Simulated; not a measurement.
Single-point calculation, with input and output: SnHClO

System: SnHClO.
Method: CCSD(T)/def2-SVP, RHF, core potentials def2-SVP.

The geometry was optimised with B3LYP/def2-SVP.

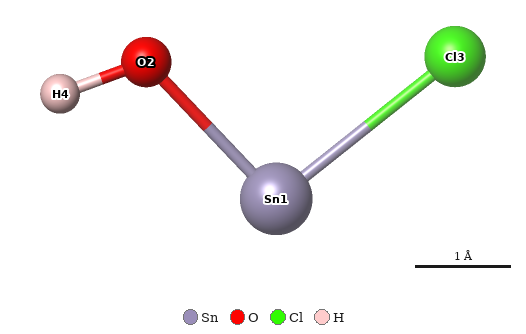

*The input geometry (ball-and-stick view, seen on its broad side; atoms are numbered from 1 in the order of the input). Sticks mark near contacts.*

## Input file
```yaml
crystal:
  periodic: [false, false, false]
  atoms:
    - {symbol: Sn, position_ang: [0.357325, -0.174056, -0.722362]}
    - {symbol: O, position_ang: [0.931134, -0.782028, 1.104939]}
    - {symbol: Cl, position_ang: [-1.218978, -1.961055, -1.063403]}
    - {symbol: H, position_ang: [1.602719, -0.213861, 1.511426]}
basis:
  gaussian: {orbitals: def2-SVP}
correlation: {method: ccsd_t, frozen_orbitals: {Cl: 5, H: 0, O: 1, Sn: 4}}
scf: {omitted_lower_state_checks: [cluster_reference, increment]}
```

Machine: 1 thread of Arm Neoverse V2, 24 GiB of memory available, shared host.

Command:
```bash
dft run input.yaml --threads 1 --pin off --max-ram 3480MiB --events-out events.jsonl --progress --plain --runs-dir runs
```

## What the program printed
```
Functional definition: HF
  name "HF"
  exchange = exact_x
  correlation = 0
these checks for a lower state are left out or cut short: cluster_reference, increment
681 factors; integrals over basis functions are off by at most 4.7e-4 eV
mean field evaluation 1: about -20354.9574 eV, gradient 3.9e1 eV
mean field evaluation 2: about -20354.9679 eV, gradient 3.9e1 eV
mean field evaluation 4: about -20358.3617 eV, gradient 2.5e0 eV
mean field evaluation 8: about -20358.3925 eV, gradient 9.3e-4 eV
mean field -20358.39254468 eV, -748.1571266030 hartree, gradient 7.0e-6 eV, S^2 0.000000; 0 other end points of the search recorded, 0 dependent functions left out
10 core orbitals not correlated: weight in the atoms' cores, before any rotation towards them, 1.000 or more for the frozen orbitals, at most 0.000 for the correlated occupied ones
reference -20358.39254468 eV, -748.1571266030 hartree; 14, 14 occupied and 39, 39 virtual orbitals, 681 factors
second order -11.21457042 eV of doubles, -0.00000000 eV of singles
cycle   1  -11.45107310 eV  change   -2.4e-1 eV  update   1.1e-1
cycle   2  -11.75077599 eV  change   -3.0e-1 eV  update   3.8e-2
cycle   3  -11.86384465 eV  change   -1.1e-1 eV  update   2.6e-2
cycle   4  -11.86211791 eV  change    1.7e-3 eV  update   8.0e-3
cycle   5  -11.85698758 eV  change    5.1e-3 eV  update   3.9e-3
cycle   6  -11.85792622 eV  change   -9.4e-4 eV  update   1.5e-3
cycle   7  -11.85764608 eV  change    2.8e-4 eV  update   5.5e-4
cycle   8  -11.85763803 eV  change    8.0e-6 eV  update   1.7e-4
cycle   9  -11.85770692 eV  change   -6.9e-5 eV  update   7.9e-5
cycle  10  -11.85769049 eV  change    1.6e-5 eV  update   2.7e-5
perturbative correction -0.31998280 eV, -0.0117591508 hartree
Total energy: -20370.57021796 eV, -748.6046478417 hartree
Checks for a lower state left out: cluster_reference, increment
```

## Results in brief

| quantity | value |
| --- | --- |
| outcome | converged |
| total energy | −748.604648 hartree |
| SCF energy | −748.157127 hartree |
| MP2 energy | −748.569254 hartree |
| CCSD energy | −748.592889 hartree |
| correlation energy | −0.447521 hartree |
| (T) correction | −0.011759 hartree |
| basis functions | 63 |
| T1 diagnostic | 0.016 |
| SCF solution under orbital rotations | stable |
| wall time | 2.2 s |
| peak memory | 0.15 GiB |
